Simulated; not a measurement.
**GaH3: geometry relaxation**

System: GaH3.
Method: RKS PBE-D4/def2-TZVP.

The input holds or restrains some coordinates. It belongs to a series of runs on one base structure; here: pulled along the bonds that form and break, towards end B. Figures and captions count atoms from 1; the log counts them from 0 in places.

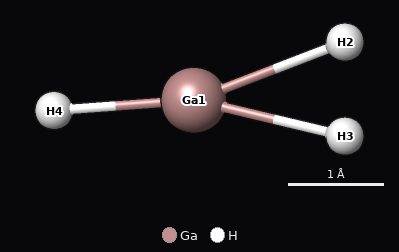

*The structure as given in the input (ball-and-stick view, seen at a tilt; atoms are numbered from 1 in the order of the input). Sticks mark near contacts.*

Input:
```yaml
crystal:
  periodic: [false, false, false]
  atoms:
    - { symbol: Ga, position_ang: [0.0, 0.0, 0.0] }
    - { symbol: H, position_ang: [1.2166, 0.0, 1.2856] }
    - { symbol: H, position_ang: [1.7216, 0.0, 0.4109] }
    - { symbol: H, position_ang: [-1.3596, 0.0, -0.785] }
basis:
  gaussian: { orbitals: def2-TZVP }
hamiltonian:
  xc: pbe
  dispersion: d4
relax:
  f_tol: 0.15
  max_steps: 25
  restrain:
    - { distance: [1, 2], at: 0.66, k: 30.0 }
    - { distance: [0, 1], at: 2.77, k: 30.0 }
    - { distance: [0, 2], at: 2.77, k: 30.0 }
output:
  orbitals: {}
```

Launch command:
```bash
dft run input.yaml --threads 1 --pin off --max-ram 2048MiB --backend cpu --events-out ev --progress --plain --runs-dir out
```

Output:
```
The last accepted step is kept in [file] (removed where the run ends without a failure and the disk answers)
Engine: dft, x86_64-unknown-linux-gnu
Functional definition: PBE
  parameter kappa = 0.804
  parameter beta = 0.06672455060314922
  exchange = pbe_x(kappa = kappa, mu = beta*pi^2/3)
  correlation = pbe_c(beta = beta)
500 factors; their error is unknown
mean field evaluation 1: about -52411.4261 eV, gradient 3.7e1 eV
mean field evaluation 2: about -52407.1351 eV, gradient 6.3e1 eV
mean field evaluation 4: about -52413.6274 eV, gradient 2.9e0 eV
mean field evaluation 8: about -52413.6699 eV, gradient 1.2e-2 eV
mean field evaluation 16: about -52410.4163 eV, gradient 1.1e1 eV
mean field evaluation 32: about -52412.3689 eV, gradient 1.5e1 eV
mean field -52413.65475690 eV, -1926.1662850649 hartree, gradient 6.2e-5 eV, S^2 0.000000; 1 other end points of the search recorded, 0 dependent functions left out
the calculation of the forces begins
reference -52413.65478820 eV, -1926.1662862151 hartree; 17, 17 occupied and 49, 49 virtual orbitals, 500 factors
relax step   1: F+E_penalty+E_count = -52413.68852872 eV  Δ(F+E_penalty+E_count) = +0.000e0 eV  max|allowed force component| = 2.865e0 eV/Å  E_restraint = 31.83908563 eV  max|allowed force component, restraints' pulls added| = 4.788e1 eV/Å  Δτ_max = 0.0000 Å  (98 SCF iters, accepted)
  distance H 1 - H 2 = 1.0100 Å
  distance Ga 0 - H 1 = 1.7700 Å
  distance Ga 0 - H 2 = 1.7700 Å
these checks for a lower state are left out or cut short: starts, cluster_reference, orbital_swaps, neighbouring_geometries, increment
500 factors; their error is unknown
mean field -52412.41289911 eV, -1926.1206476328 hartree, gradient 1.6e-5 eV, S^2 0.000000; 0 other end points of the search recorded, 0 dependent functions left out
[... from here on the field's lines of each further geometry are left out, up to the last ...]
relax step   2: F+E_penalty+E_count = -52412.46800317 eV  Δ(F+E_penalty+E_count) = +1.221e0 eV  max|allowed force component| = 5.496e0 eV/Å  E_restraint = 16.90637568 eV  max|allowed force component, restraints' pulls added| = 3.049e1 eV/Å  Δτ_max = 0.1952 Å  (40 SCF iters, accepted)
relax step   3: F+E_penalty+E_count = -52414.06580957 eV  Δ(F+E_penalty+E_count) = -1.598e0 eV  max|allowed force component| = 9.035e0 eV/Å  E_restraint = 5.64258698 eV  max|allowed force component, restraints' pulls added| = 1.523e1 eV/Å  Δτ_max = 0.1949 Å  (48 SCF iters, accepted)
relax step   4: F+E_penalty+E_count = -52415.03077127 eV  Δ(F+E_penalty+E_count) = -9.650e-1 eV  max|allowed force component| = 7.750e0 eV/Å  E_restraint = 0.41713691 eV  max|allowed force component, restraints' pulls added| = 7.750e0 eV/Å  Δτ_max = 0.1913 Å  (25 SCF iters, accepted)
relax step   5: F+E_penalty+E_count = -52416.19205937 eV  Δ(F+E_penalty+E_count) = -1.161e0 eV  max|allowed force component| = 3.367e0 eV/Å  E_restraint = 0.03031184 eV  max|allowed force component, restraints' pulls added| = 3.759e0 eV/Å  Δτ_max = 0.1861 Å  (25 SCF iters, accepted)
relax step   6: F+E_penalty+E_count = -52416.54302027 eV  Δ(F+E_penalty+E_count) = -3.510e-1 eV  max|allowed force component| = 1.777e0 eV/Å  E_restraint = 0.04758801 eV  max|allowed force component, restraints' pulls added| = 2.124e0 eV/Å  Δτ_max = 0.1260 Å  (26 SCF iters, accepted)
relax step   7: F+E_penalty+E_count = -52416.69485977 eV  Δ(F+E_penalty+E_count) = -1.518e-1 eV  max|allowed force component| = 1.456e0 eV/Å  E_restraint = 0.06325968 eV  max|allowed force component, restraints' pulls added| = 8.329e-1 eV/Å  Δτ_max = 0.1952 Å  (30 SCF iters, accepted)
relax step   8: F+E_penalty+E_count = -52416.71265083 eV  Δ(F+E_penalty+E_count) = -1.779e-2 eV  max|allowed force component| = 1.531e0 eV/Å  E_restraint = 0.05636494 eV  max|allowed force component, restraints' pulls added| = 5.895e-1 eV/Å  Δτ_max = 0.1183 Å  (27 SCF iters, accepted)
relax step   9: F+E_penalty+E_count = -52416.77529720 eV  Δ(F+E_penalty+E_count) = -6.265e-2 eV  max|allowed force component| = 1.485e0 eV/Å  E_restraint = 0.04592824 eV  max|allowed force component, restraints' pulls added| = 3.358e-1 eV/Å  Δτ_max = 0.2000 Å  (29 SCF iters, accepted)
relax step  10: F+E_penalty+E_count = -52416.83879106 eV  Δ(F+E_penalty+E_count) = -6.349e-2 eV  max|allowed force component| = 1.442e0 eV/Å  E_restraint = 0.04979558 eV  max|allowed force component, restraints' pulls added| = 5.278e-1 eV/Å  Δτ_max = 0.2000 Å  (26 SCF iters, accepted)
relax step  11: F+E_penalty+E_count = -52416.88916288 eV  Δ(F+E_penalty+E_count) = -5.037e-2 eV  max|allowed force component| = 1.390e0 eV/Å  E_restraint = 0.04523751 eV  max|allowed force component, restraints' pulls added| = 2.783e-1 eV/Å  Δτ_max = 0.2000 Å  (26 SCF iters, accepted)
relax step  12: F+E_penalty+E_count = -52416.92741539 eV  Δ(F+E_penalty+E_count) = -3.825e-2 eV  max|allowed force component| = 1.354e0 eV/Å  E_restraint = 0.04242148 eV  max|allowed force component, restraints' pulls added| = 1.367e-1 eV/Å  Δτ_max = 0.2000 Å  (27 SCF iters, accepted)
relax step  13: F+E_penalty+E_count = -52416.96556100 eV  Δ(F+E_penalty+E_count) = -3.815e-2 eV  max|allowed force component| = 9.236e-1 eV/Å  E_restraint = 0.05853878 eV  max|allowed force component, restraints' pulls added| = 6.004e-1 eV/Å  Δτ_max = 0.1923 Å  (27 SCF iters, accepted)
relax step  14: F+E_penalty+E_count = -52416.98482542 eV  Δ(F+E_penalty+E_count) = -1.926e-2 eV  max|allowed force component| = 9.049e-1 eV/Å  E_restraint = 0.06028314 eV  max|allowed force component, restraints' pulls added| = 6.457e-1 eV/Å  Δτ_max = 0.2000 Å  (26 SCF iters, accepted)
relax step  15: F+E_penalty+E_count = -52417.01116059 eV  Δ(F+E_penalty+E_count) = -2.634e-2 eV  max|allowed force component| = 1.116e0 eV/Å  E_restraint = 0.05310300 eV  max|allowed force component, restraints' pulls added| = 3.060e-1 eV/Å  Δτ_max = 0.1999 Å  (26 SCF iters, accepted)
relax step  16: F+E_penalty+E_count = -52417.00113194 eV  Δ(F+E_penalty+E_count) = +1.003e-2 eV  max|allowed force component| = 1.448e0 eV/Å  E_restraint = 0.04537089 eV  max|allowed force component, restraints' pulls added| = 5.318e-2 eV/Å  Δτ_max = 0.1960 Å  (26 SCF iters, accepted)
relax step  17: F+E_penalty+E_count = -52417.03506844 eV  Δ(F+E_penalty+E_count) = -3.394e-2 eV  max|allowed force component| = 3.505e-1 eV/Å  E_restraint = 0.19612616 eV  max|allowed force component, restraints' pulls added| = 2.871e0 eV/Å  Δτ_max = 0.1973 Å  (25 SCF iters, rejected (line search))
relax step  18: F+E_penalty+E_count = -52417.02384251 eV  Δ(F+E_penalty+E_count) = -2.271e-2 eV  max|allowed force component| = 9.618e-1 eV/Å  E_restraint = 0.06882634 eV  max|allowed force component, restraints' pulls added| = 6.918e-1 eV/Å  Δτ_max = 0.0960 Å  (26 SCF iters, rejected (line search))
relax step  19: F+E_penalty+E_count = -52417.00338351 eV  Δ(F+E_penalty+E_count) = -2.252e-3 eV  max|allowed force component| = 1.486e0 eV/Å  E_restraint = 0.04337792 eV  max|allowed force component, restraints' pulls added| = 6.773e-2 eV/Å  Δτ_max = 0.0466 Å  (24 SCF iters, accepted)
relax step  20: F+E_penalty+E_count = -52417.03807544 eV  Δ(F+E_penalty+E_count) = -3.469e-2 eV  max|allowed force component| = 4.274e-1 eV/Å  E_restraint = 0.10542537 eV  max|allowed force component, restraints' pulls added| = 1.631e0 eV/Å  Δτ_max = 0.0978 Å  (26 SCF iters, rejected (line search))
the calculation of the forces begins
reference -52416.96650606 eV, -1926.2879896016 hartree; 17, 17 occupied and 49, 49 virtual orbitals, 500 factors
relax step  21: F+E_penalty+E_count = -52417.00542984 eV  Δ(F+E_penalty+E_count) = -2.046e-3 eV  max|allowed force component| = 1.452e0 eV/Å  E_restraint = 0.04456318 eV  max|allowed force component, restraints' pulls added| = 3.490e-2 eV/Å  Δτ_max = 0.0128 Å  (24 SCF iters, accepted)
  distance H 1 - H 2 = 0.7145 Å
  distance Ga 0 - H 1 = 2.7688 Å
  distance Ga 0 - H 2 = 2.7696 Å
500 factors; their error is unknown
mean field evaluation 192: about -52416.9803 eV, gradient 1.5e-1 eV
```

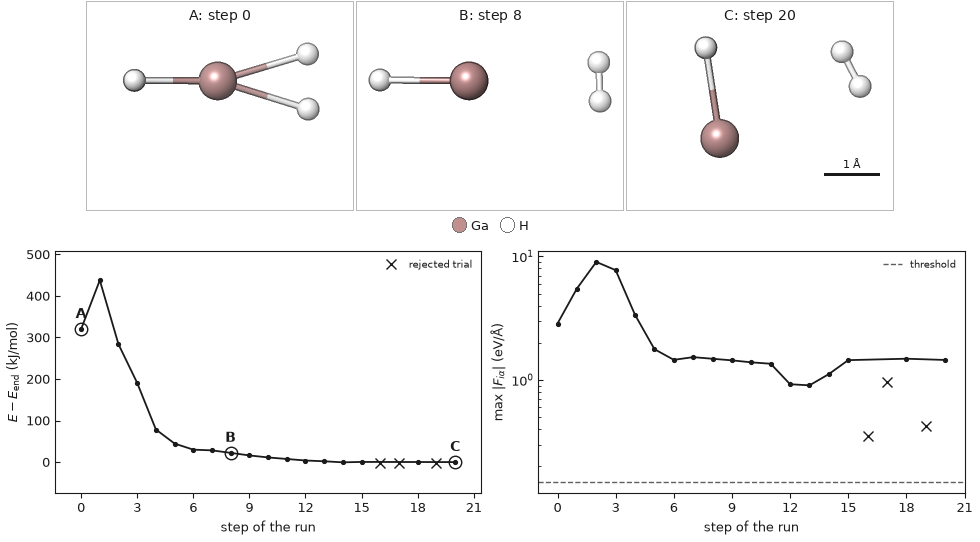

*Frames of the restrained relaxation (ball-and-stick view, seen at a tilt) above the curves, on which the letters mark them (the first geometry is step 0 here and step 1 in the log).*

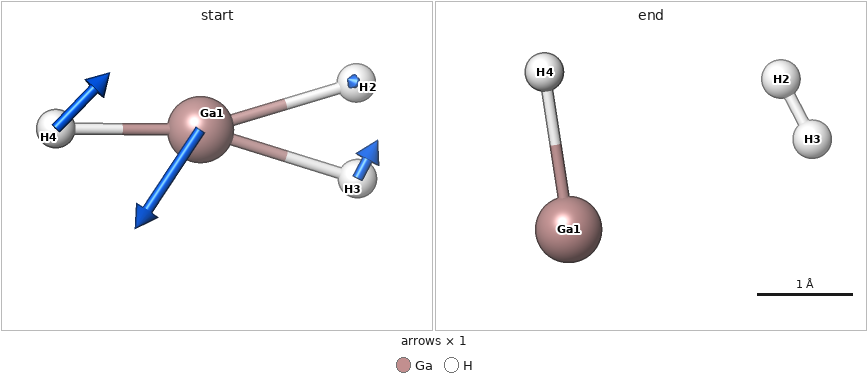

*Before (left) and after (right) the restrained relaxation, at one scale (ball-and-stick view, seen at a tilt). The blue arrows give the displacements, at true length.*

The largest move after the best rigid fit is that of Ga1, 1.26 Å. By element the largest moves are Ga 1.26 Å, H 0.83 Å. Among the contacts that change: Ga1–H2 1.770 → 2.769 Å, H2–H3 1.010 → 0.714 Å, Ga1–H4 1.570 → 1.700 Å. New bonds form: H2–H3 (1.01 → 0.71 Å). Bonds break: Ga1–H2 (1.77 → 2.77 Å), Ga1–H3 (1.77 → 2.77 Å). Over 20 geometry steps the energy falls by 320.0 kJ/mol. The largest force component goes from 2.9 to 1.5 eV/Å. The line search rejected the trial steps at points 16, 17, 19 (counted from 0) and went back. (Atoms are counted from 1 in the order of the input.)

```
mean field -52416.96647322 eV, -1926.2879883950 hartree, gradient 2.3e-5 eV, S^2 0.000000; 1 other end points of the search recorded, 0 dependent functions left out
the calculation of the forces begins
reference -52416.96650606 eV, -1926.2879896016 hartree; 17, 17 occupied and 49, 49 virtual orbitals, 500 factors
Total energy: -52417.00546267 eV, -1926.2894212309 hartree
Atom 0 at    -0.451293    -1.027768    -0.570305 Å, force     0.017475     0.013565     0.023838 eV/Å
Atom 1 at     1.342513     0.548137     0.831541 Å, force    -0.823723     1.434528    -0.201142 eV/Å
Atom 2 at     1.679880    -0.075415     0.920224 Å, force     0.797022    -1.452430     0.184401 eV/Å
Atom 3 at    -0.992500     0.555046    -0.269960 Å, force     0.009226     0.004336    -0.007098 eV/Å
Dipole moment:     0.061783    -0.079744     0.000131 e Å
```

Trajectory as extended XYZ (Å, eV, eV/Å), 21 frames, from step=1 to step=21:
```
4
Properties=species:S:1:pos:R:3:forces:R:3 step=1 energy=-52413.68853
Ga    0.0000    0.0000    0.0000    1.9200   0.0000   1.1082
H     1.2166    0.0000    1.2856   -2.5405   0.0000   1.3303
H     1.7216    0.0000    0.4109   -0.1183   0.0000  -2.8652
H    -1.3596    0.0000   -0.7850    0.7387   0.0000   0.4268
4
Properties=species:S:1:pos:R:3:forces:R:3 step=2 energy=-52412.46800
Ga   -0.1691    0.0000   -0.0976    5.4964   0.0000   3.1706
H     1.3120    0.0000    1.3290   -2.0325   0.0000  -0.0809
H     1.8069    0.0000    0.4718   -1.0882   0.0000  -1.7195
H    -1.3713    0.0000   -0.7917   -2.3757   0.0000  -1.3702
4
Properties=species:S:1:pos:R:3:forces:R:3 step=3 energy=-52414.06581
Ga   -0.3379    0.0000   -0.1951    6.7592   0.0000   3.9012
H     1.4547    0.0000    1.3474    2.7353   0.0000  -2.1096
H     1.8942    0.0000    0.5862   -0.4598   0.0000   3.4238
H    -1.4325    0.0000   -0.8270   -9.0347   0.0000  -5.2153
4
Properties=species:S:1:pos:R:3:forces:R:3 step=4 energy=-52415.03077
Ga   -0.4651    0.0000   -0.2686    6.7096   0.0000   3.8729
H     1.6457    0.0000    1.3374   -1.1716   0.0000   3.2308
H     1.9811    0.0000    0.7567    2.2122   0.0000  -2.6298
H    -1.5831    0.0000   -0.9140   -7.7503   0.0000  -4.4739
4
Properties=species:S:1:pos:R:3:forces:R:3 step=5 energy=-52416.19206
Ga   -0.4914   -0.0001   -0.2838    2.6630  -0.0008   1.5369
H     1.7337    0.0000    1.4014   -0.7661   0.0000   2.1397
H     2.0805    0.0000    0.8009    1.4702   0.0000  -1.7330
H    -1.7443    0.0001   -1.0070   -3.3671   0.0007  -1.9435
4
Properties=species:S:1:pos:R:3:forces:R:3 step=6 energy=-52416.54302
Ga   -0.4632   -0.1229   -0.2797    0.7666  -0.3189   0.4091
H     1.7531    0.0211    1.4195   -0.6009   0.0318   1.7765
H     2.1068    0.0211    0.8131    1.2452   0.0316  -1.3973
H    -1.8181    0.0807   -1.0414   -1.4109   0.2555  -0.7883
4
Properties=species:S:1:pos:R:3:forces:R:3 step=7 energy=-52416.69486
Ga   -0.4264   -0.3146   -0.2779   -0.6364  -0.1845  -0.3889
H     1.7596    0.0535    1.4312   -0.4997   0.0697   1.4555
H     2.1216    0.0534    0.8199    1.0243   0.0664  -1.1369
H    -1.8762    0.2077   -1.0616    0.1118   0.0484   0.0704
4
Properties=species:S:1:pos:R:3:forces:R:3 step=8 energy=-52416.71265
Ga   -0.4190   -0.4322   -0.2880   -0.7384  -0.1382  -0.4449
H     1.7368    0.0770    1.4194   -0.6025   0.0938   1.5308
H     2.1015    0.0739    0.8119    1.0521   0.0742  -1.2506
H    -1.8407    0.2813   -1.0317    0.2888  -0.0299   0.1648
4
Properties=species:S:1:pos:R:3:forces:R:3 step=9 energy=-52416.77530
Ga   -0.4290   -0.6060   -0.3077   -0.4975  -0.2233  -0.3136
H     1.6683    0.1081    1.3833   -0.6638   0.0915   1.4850
H     2.0359    0.1124    0.7760    0.9914   0.1023  -1.2739
H    -1.6966    0.3855   -0.9401    0.1698   0.0295   0.1025
4
Properties=species:S:1:pos:R:3:forces:R:3 step=10 energy=-52416.83879
Ga   -0.4440   -0.7551   -0.3307   -0.3840  -0.1608  -0.2422
H     1.5977    0.1389    1.3459   -0.7346   0.0833   1.4419
H     1.9695    0.1435    0.7399    0.9373   0.0920  -1.3049
H    -1.5446    0.4727   -0.8437    0.1812  -0.0145   0.1052
4
Properties=species:S:1:pos:R:3:forces:R:3 step=11 energy=-52416.88916
Ga   -0.4593   -0.8670   -0.3521   -0.2856  -0.0845  -0.1791
H     1.5219    0.1670    1.3051   -0.7788   0.0833   1.3895
H     1.8995    0.1654    0.7012    0.8953   0.0585  -1.3053
H    -1.3834    0.5346   -0.7428    0.1690  -0.0573   0.0948
4
Properties=species:S:1:pos:R:3:forces:R:3 step=12 energy=-52416.92741
Ga   -0.4766   -0.9527   -0.3813   -0.1832  -0.0255  -0.1185
H     1.4395    0.2086    1.2589   -0.8590   0.1546   1.3536
H     1.8358    0.1698    0.6682    0.9185  -0.0556  -1.3050
H    -1.2202    0.5743   -0.6343    0.1237  -0.0735   0.0700
4
Properties=species:S:1:pos:R:3:forces:R:3 step=13 energy=-52416.96556
Ga   -0.4879   -1.0190   -0.4220   -0.1179   0.0973  -0.0735
H     1.3479    0.2797    1.2037   -0.7153   0.2938   0.9236
H     1.7875    0.1418    0.6475    0.7482  -0.2414  -0.8963
H    -1.0690    0.5976   -0.5177    0.0850  -0.1497   0.0463
4
Properties=species:S:1:pos:R:3:forces:R:3 step=14 energy=-52416.98482
Ga   -0.5024   -1.0589   -0.4773   -0.0018   0.0428  -0.0234
H     1.2486    0.3822    1.0982   -0.8723   0.5694   0.6911
H     1.7534    0.0881    0.6741    0.9049  -0.5695  -0.6824
H    -0.9210    0.5886   -0.3835   -0.0308  -0.0427   0.0147
4
Properties=species:S:1:pos:R:3:forces:R:3 step=15 energy=-52417.01116
Ga   -0.4726   -1.0437   -0.5348    0.0308   0.0192   0.0072
H     1.2764    0.5076    0.9451   -0.9315   1.0962   0.2184
H     1.7315   -0.0333    0.8125    0.9117  -1.1155  -0.2395
H    -0.9567    0.5694   -0.3113   -0.0110   0.0002   0.0140
4
Properties=species:S:1:pos:R:3:forces:R:3 step=16 energy=-52417.00113
Ga   -0.4423   -1.0210   -0.5881    0.0074   0.0124   0.0284
H     1.3756    0.5544    0.7827   -0.6724   1.4321  -0.3876
H     1.6494   -0.0803    0.9654    0.6532  -1.4476   0.3782
H    -1.0042    0.5470   -0.2485    0.0118   0.0031  -0.0190
4
Properties=species:S:1:pos:R:3:forces:R:3 step=17 energy=-52417.03507 accepted=F
Ga   -0.4722   -1.0364   -0.5304    0.0591  -0.0399   0.0029
H     1.2675    0.5279    0.9457    0.2781  -0.3505  -0.1294
H     1.7560   -0.0584    0.8184   -0.3239   0.3306   0.0950
H    -0.9728    0.5669   -0.3222   -0.0133   0.0598   0.0315
4
Properties=species:S:1:pos:R:3:forces:R:3 step=18 energy=-52417.02384 accepted=F
Ga   -0.4566   -1.0219   -0.5557    0.0511  -0.0869   0.0000
H     1.3272    0.5424    0.8648   -0.6238   0.9509  -0.0584
H     1.7104   -0.0749    0.8978    0.5852  -0.9618   0.0359
H    -1.0024    0.5545   -0.2954   -0.0125   0.0977   0.0226
4
Properties=species:S:1:pos:R:3:forces:R:3 step=19 energy=-52417.00338
Ga   -0.4493   -1.0261   -0.5740    0.0153   0.0123   0.0245
H     1.3501    0.5497    0.8214   -0.8086   1.4692  -0.2469
H     1.6740   -0.0770    0.9301    0.7830  -1.4863   0.2316
H    -0.9962    0.5533   -0.2659    0.0103   0.0047  -0.0092
4
Properties=species:S:1:pos:R:3:forces:R:3 step=20 energy=-52417.03807 accepted=F
Ga   -0.4644   -1.0370   -0.5451    0.0302   0.0297   0.0195
H     1.2951    0.5382    0.9014   -0.3199   0.4054  -0.0017
H     1.7242   -0.0675    0.8559    0.2821  -0.4274  -0.0266
H    -0.9763    0.5663   -0.3007    0.0075  -0.0077   0.0088
4
Properties=species:S:1:pos:R:3:forces:R:3 step=21 energy=-52417.00543
Ga   -0.4513   -1.0278   -0.5703    0.0175   0.0136   0.0238
H     1.3425    0.5481    0.8315   -0.8237   1.4345  -0.2011
H     1.6799   -0.0754    0.9202    0.7970  -1.4524   0.1844
H    -0.9925    0.5550   -0.2700    0.0092   0.0043  -0.0071
```

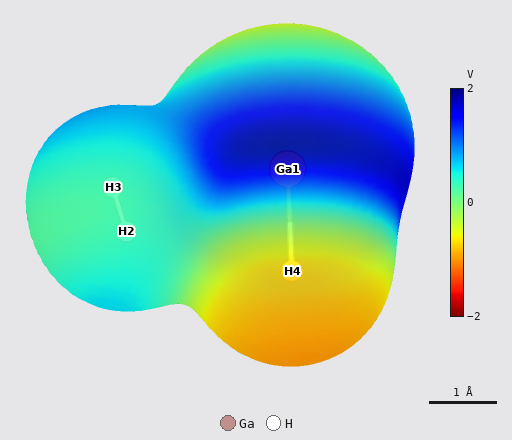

*The electrostatic potential painted on the density surface at 0.002 e/bohr³, seen at a tilt; red is negative and blue positive.*

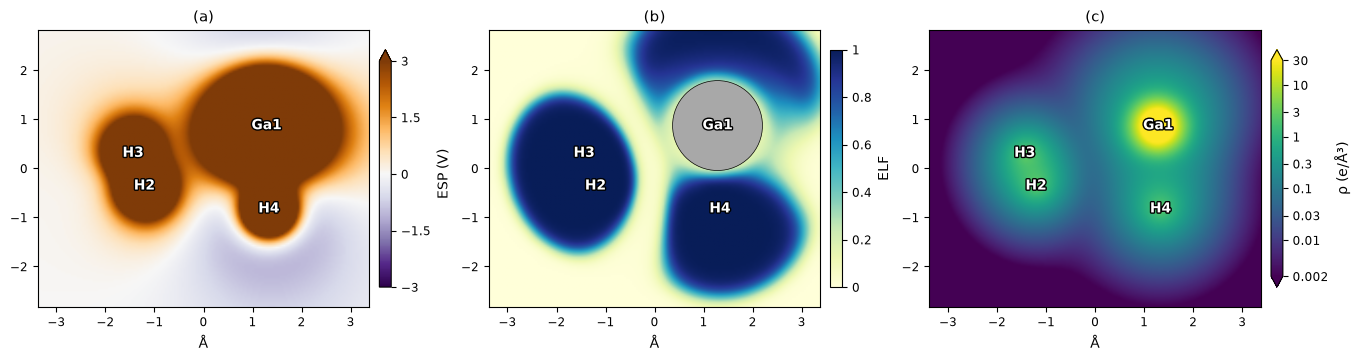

*(a) electrostatic potential; (b) ELF; (c) electron density on the molecular plane. Grey discs, where drawn, cover atomic cores.*

Atoms in the plane: Ga and H. Ga1···H2 (2.77 Å): ρ is about 0.08 e/Å³ halfway, with its minimum of 0.07 e/Å³ about 1.6 Å from Ga; the ELF is only about 0.05 between them; a non-bonded, intermolecular contact. Ga–H (1.70 Å): ρ is about 0.73 e/Å³ halfway, with its minimum of 0.62 e/Å³ about 1.0 Å from Ga; the ELF climbs to about 1 towards the hydrogen, as it does in any bond to H.

Key numbers:

| quantity | value |
| --- | --- |
| outcome | converged under the restraints of the input |
| total energy | −52417.0055 eV |
| mean-field energy | −52416.9665 eV |
| largest force (length of the vector) at the end, held atoms and coordinates included | 1.667 eV/Å |
| hardware | 1 thread of Intel Xeon @ 2.50GHz (Skylake/Cascade Lake), 32 GiB of memory available, shared host |
| wall time | 20 s |
| peak memory | 0.12 GiB |
